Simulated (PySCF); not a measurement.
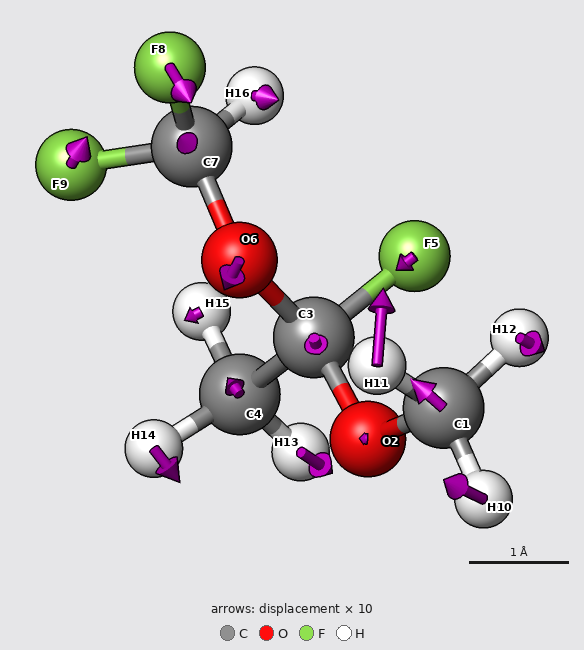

A relaxation of C4H7F3O2. The starting structure is drawn; purple arrows show the displacements, magnified 10 times. The two geometries are superimposed by the best rigid fit.

Style: ball-and-stick. Shown from a free direction.

The start comes from GFN2-xTB. Its atoms were then displaced at random by about 0.01 Å.

Theory: PySCF, PBE0-D3(BJ)/def2-SVP geometry optimisation, gas phase. 

**What did the optimiser do to the structure, and how much energy did it gain?**

The largest move after the best rigid fit is that of H11, 0.084 Å. Largest moves by element: H 0.084 Å, F 0.069 Å, C 0.046 Å, O 0.046 Å. Some distances before and after: C4–H13 1.030 → 1.097 Å, C7–F9 1.378 → 1.350 Å, C4–H15 1.124 → 1.097 Å, C1–H11 1.127 → 1.100 Å. Among the angles between lasting bonds that change: H13–C4–H14 112.4° → 109.5°, O6–C7–H16 115.6° → 112.8°, H10–C1–H12 111.8° → 109.4°. Over 13 geometry steps the energy falls by 20.2 kJ/mol. The run took 2.5 min on 1 thread of Intel(R) Xeon(R) Platinum 8488C (shared host).
